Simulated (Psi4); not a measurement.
# C4H10S (1-butanethiol): SVWN5/6-31G(d) (spherical functions)

What is the vertical ionisation energy of C4H10S (1-butanethiol) at SVWN5/6-31G* (spherical functions)? 

The results are computed with Psi4 1.11.

1 further run of the same task is left out (set aside as unsound or not needed).

**1. The structure to begin with**

C4H10S: 15 atoms, total charge 0, spin state singlet. As SMILES, `CCCCS`. The shape is that of a PBE0-D4/def2-TZVP optimisation. This is one conformer, not always the lowest.

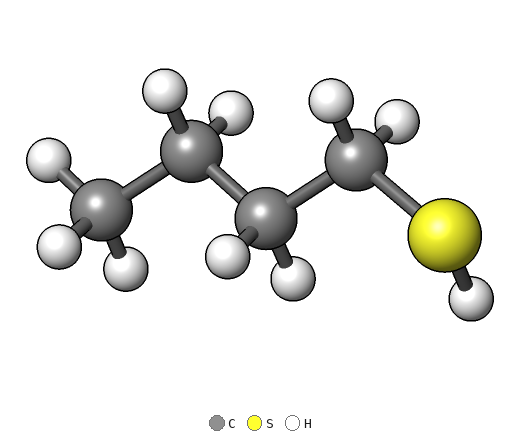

Viewed from a chosen angle; carbon grey, sulfur yellow, hydrogen white.

**2. Energy and forces at SVWN5/6-31G(d) (spherical functions)**

Contents of c4h10s.xyz:

```xyz
15
C4H10S
C     -2.177500     0.034500     0.146000
C     -0.850100     0.015500    -0.592000
C      0.344200     0.092700     0.347100
C      1.667600     0.064700    -0.391700
S      3.123200     0.226900     0.673800
H     -2.257200    -0.810900     0.834800
H     -3.021300    -0.019300    -0.545300
H     -2.287200     0.949500     0.734500
H     -0.777800    -0.895400    -1.197500
H     -0.808900     0.852900    -1.298100
H      0.307500    -0.744500     1.054000
H      0.289500     1.004100     0.951200
H      1.740500     0.912500    -1.078900
H      1.763200    -0.840700    -0.995600
H      2.922200    -0.893000     1.387000
```

Contents of calc.py:

```python
import psi4

psi4.set_memory(1600000000)
psi4.set_num_threads(1)
psi4.core.set_output_file('psi4.out', False)

with open('c4h10s.xyz') as f:
    atoms = ''.join(f.readlines()[2:])
m = psi4.geometry('0 1\n' + atoms + 'symmetry c1\nno_reorient\nno_com')

psi4.set_options({
    'basis': '6-31G*',
    'puream': True,
    'e_convergence': 1e-09,
    'd_convergence': 1e-08,
    'scf_type': 'pk',
    'dft_radial_points': 99,
    'dft_spherical_points': 590,
})

e, wfn = psi4.gradient("scf", dft_functional={"name": "SVWN5", "x_functionals": {"LDA_X": {}}, "c_functionals": {"LDA_C_VWN": {}}}, molecule=m, return_wfn=True)
psi4.oeprop(wfn, "LOWDIN_CHARGES", "MULLIKEN_CHARGES", "QUADRUPOLE")
print('gradient / Eh bohr^-1')
print(e.np.round(6))
print(f'energy = {wfn.energy():.10f} Eh')
```

Run with:

```bash
$ python calc.py
```

psi4.out:

```text
[...]
  Running in c1 symmetry.
[...]
  Nuclear repulsion =  223.871496066331815
[...]
  Multiplicity = 1
[...]
  Nalpha       = 25
  Nbeta        = 25
[...]
    Number of basis functions: 94
[...]
   @RKS iter   1:  -553.08926614358415    1.72505e-01   1.12780e-02 ADIIS/DIIS
[...]
   @RKS iter  13:  -553.71557452138040   -1.47793e-12   6.31651e-09 DIIS
[...]
    Orbital Energies [Eh]
    ---------------------
    Doubly Occupied:
       1A    -87.685317     2A     -9.802335     3A     -9.773838
       4A     -9.773007     5A     -9.760907     6A     -7.622815
       7A     -5.680573     8A     -5.676277     9A     -5.667823
      10A     -0.741723    11A     -0.694028    12A     -0.623612
      13A     -0.550399    14A     -0.523636    15A     -0.437480
      16A     -0.397778    17A     -0.390769    18A     -0.374112
      19A     -0.337139    20A     -0.326978    21A     -0.312602
      22A     -0.298715    23A     -0.284395    24A     -0.276488
      25A     -0.197568
[...]
  @RKS Final Energy:  -553.71557452138040
   => Energetics <=
    Nuclear Repulsion Energy =            223.8714960663318152
    One-Electron Energy =               -1205.8879084483121460
    Two-Electron Energy =                 476.5241161719677052
    DFT Exchange-Correlation Energy =     -48.2232783113677428
    Empirical Dispersion Energy =           0.0000000000000000
    VV10 Nonlocal Energy =                  0.0000000000000000
    Total Energy =                       -553.7155745213804039
[...]
  -Total Gradient:
     Atom            X                  Y                   Z
    ------   -----------------  -----------------  -----------------
       1       -0.009534105679     0.000042390697     0.005249999177
       2        0.000897985725    -0.000508564150    -0.011313613229
       3       -0.000775347428     0.000526971144     0.011969155645
       4        0.004509451196     0.000188463771    -0.010062752191
       5       -0.004185192176    -0.009724759400     0.003612044782
       6        0.000474457506     0.006494666829    -0.005416289283
       7        0.006472600522     0.000426127724     0.005137703894
       8        0.000679282491    -0.006959127092    -0.004601151435
       9       -0.000830446670     0.007013970295     0.004859447718
      10       -0.000624499625    -0.006460048342     0.005550233757
      11        0.000489352998     0.006846701534    -0.005903739709
      12        0.000375729973    -0.007349396305    -0.005014764905
[...]
 Multipole Moments:
 ------------------------------------------------------------------------------------
     Multipole            Electronic (a.u.)      Nuclear  (a.u.)        Total (a.u.)
 ------------------------------------------------------------------------------------
 L = 1.  Multiply by 2.5417464519 to convert [e a0] to [Debye]
 Dipole X            :        -79.5711520           78.8902076           -0.6809444
 Dipole Y            :         -8.6522543            8.2958977           -0.3563566
 Dipole Z            :        -14.7025645           14.5193327           -0.1832318
 Magnitude           :                                                    0.7900944
 L = 2.  Multiply by 1.3450342976 to convert [e a0^2] to [Debye ang]
 Quadrupole XX       :       -899.9084900          863.5581290          -36.3503610
 Quadrupole XY       :        -34.0003376           31.8863661           -2.1139714
[...]
  Mulliken Charges: (a.u.)
   Center  Symbol    Alpha    Beta     Spin     Total
       1     C     3.26568  3.26568  0.00000 -0.53136
       2     C     3.15403  3.15403  0.00000 -0.30806
       3     C     3.14474  3.14474  0.00000 -0.28948
       4     C     3.24309  3.24309  0.00000 -0.48618
       5     S     8.05111  8.05111  0.00000 -0.10222
       6     H     0.41326  0.41326  0.00000  0.17348
       7     H     0.41175  0.41175  0.00000  0.17650
       8     H     0.41218  0.41218  0.00000  0.17564
       9     H     0.41922  0.41922  0.00000  0.16156
      10     H     0.41819  0.41819  0.00000  0.16361
      11     H     0.42074  0.42074  0.00000  0.15853
[...]
```

On the terminal:

```text
gradient / Eh bohr^-1
[[-9.5340e-03  4.2000e-05  5.2500e-03]
 [ 8.9800e-04 -5.0900e-04 -1.1314e-02]
 [-7.7500e-04  5.2700e-04  1.1969e-02]
 [ 4.5090e-03  1.8800e-04 -1.0063e-02]
 [-4.1850e-03 -9.7250e-03  3.6120e-03]
 [ 4.7400e-04  6.4950e-03 -5.4160e-03]
 [ 6.4730e-03  4.2600e-04  5.1380e-03]
 [ 6.7900e-04 -6.9590e-03 -4.6010e-03]
 [-8.3000e-04  7.0140e-03  4.8590e-03]
 [-6.2400e-04 -6.4600e-03  5.5500e-03]
 [ 4.8900e-04  6.8470e-03 -5.9040e-03]
 [ 3.7600e-04 -7.3490e-03 -5.0150e-03]
 [-2.3100e-04 -6.5840e-03  5.5390e-03]
 [-1.4000e-05  7.3730e-03  5.6800e-03]
 [ 2.2920e-03  8.6750e-03 -5.2850e-03]]
energy = -553.7155745214 Eh
```

Run time: 23 s. Hardware: 1 thread of AMD EPYC 9R14 (Zen 4), shared host; peak memory 0.87 GiB.

**3. The doublet cation, same level**

Contents of c4h10s.dat:

```
memory 1600 mb

molecule m {
  1 2
  C
  C 1 1.51888
  C 2 1.521256 1 112.6762
  C 3 1.515915 2 112.55551 1 179.63728
  S 4 1.811179 3 114.40897 2 177.46323
  H 1 1.093389 2 111.10775 3 -59.93326
  H 1 1.092149 6 107.7189 2 122.43656
  H 1 1.093431 7 107.72111 6 -115.6861
  H 2 1.096174 1 109.65937 7 -58.08509
  H 2 1.096136 9 106.05318 3 117.66747
  H 3 1.096339 4 109.23005 5 -60.74878
  H 3 1.094796 11 106.15598 4 -117.55679
  H 4 1.093766 3 110.4918 12 -62.39471
  H 4 1.092513 13 106.8125 3 121.03909
  H 5 1.342844 4 96.74584 14 -63.17921
  symmetry c1
  no_reorient
  no_com
}

set basis 6-31G*
set reference uks
set puream true
set e_convergence 1e-09
set d_convergence 1e-08
set scf_type pk
set dft_radial_points 99
set dft_spherical_points 590
set maxiter 200

gradient('scf', dft_functional={"name": "SVWN5", "x_functionals": {"LDA_X": {}}, "c_functionals": {"LDA_C_VWN": {}}})
```

Run with:

```bash
$ psi4 -n 1 c4h10s.dat c4h10s.out
```

c4h10s.out, cut to the lines that bear on the results:

```text
[...]
  Running in c1 symmetry.
[...]
  Nuclear repulsion =  223.871490979575867
[...]
  Multiplicity = 2
[...]
  Nalpha       = 25
  Nbeta        = 24
[...]
    Number of basis functions: 94
[...]
   @UKS iter   1:  -552.78333678648744    4.78434e-01   1.10559e-02 ADIIS/DIIS
[...]
   @UKS iter  18:  -553.38922407546761   -5.68434e-13   9.62326e-09 DIIS
[...]
   @S^2 Observed:                7.510713105E-01
[...]
  @UKS Final Energy:  -553.38922407546761
   => Energetics <=
    Nuclear Repulsion Energy =            223.8714909795758672
    One-Electron Energy =               -1195.0153376661205584
    Two-Electron Energy =                 465.6521303126334601
    DFT Exchange-Correlation Energy =     -47.8975077015562789
    Empirical Dispersion Energy =           0.0000000000000000
    VV10 Nonlocal Energy =                  0.0000000000000000
    Total Energy =                       -553.3892240754676095
[...]
 Multipole Moments:
[...]
  -Total Gradient:
     Atom            X                  Y                   Z
    ------   -----------------  -----------------  -----------------
       1       -0.003287366868     0.020045075951    -0.017967456991
       2        0.002952555185    -0.011745335690     0.003859223548
       3       -0.006587434500     0.015243346523     0.011461341536
       4        0.009970144592     0.003388792058    -0.011319614556
       5        0.011025164144    -0.016766808998     0.005617792972
       6       -0.006414725568     0.003646116524     0.002927472526
       7        0.003268059372    -0.012945842091     0.000916029917
       8        0.008734571557     0.001354173027     0.007034716390
       9       -0.007993679588    -0.002510870102    -0.005906761525
      10        0.006135201686    -0.004751050413    -0.002191423498
      11       -0.007100810023     0.003560141857     0.003905966198
      12        0.007408698605     0.003575392773     0.004275333739
[...]
```

Wall time 44 s (1 thread of AMD EPYC 9R14 (Zen 4), shared host); peak memory 0.87 GiB.

**4. Outcome**

At SVWN5/6-31G* (spherical functions):

| quantity | value |
| --- | --- |
| singlet C4H10S: total energy | -553.71557 Eh |
| singlet C4H10S: dipole moment | 2.01 D |
| singlet C4H10S: HOMO energy | -5.38 eV |
| singlet C4H10S: LUMO energy | -0.02 eV |
| singlet C4H10S: HOMO–LUMO gap | 5.36 eV |
| singlet C4H10S: largest force on an atom | 0.617 eV/Å |
| doublet cation: total energy | -553.38922 Eh |
| doublet cation: HOMO energy (highest over α and β) | -12.17 eV |
| doublet cation: LUMO energy (lowest over α and β) | -12.05 eV |
| doublet cation: ⟨S²⟩ | 0.751 |
| doublet cation: largest force on an atom | 1.395 eV/Å |
| vertical ionisation energy (to the doublet cation) | 8.880 eV |

**Reading.** Removing an electron at fixed nuclei costs 8.88 eV (205 kcal/mol). The largest force (singlet C4H10S) is 0.62 eV/Å: the shape isn't a stationary point for this species at this level. The negative HOMO energy of the first species, 5.38 eV, lies 3.50 eV below that difference. Mulliken charges (singlet C4H10S) run from -0.53 on C1 to +0.21 on H13.
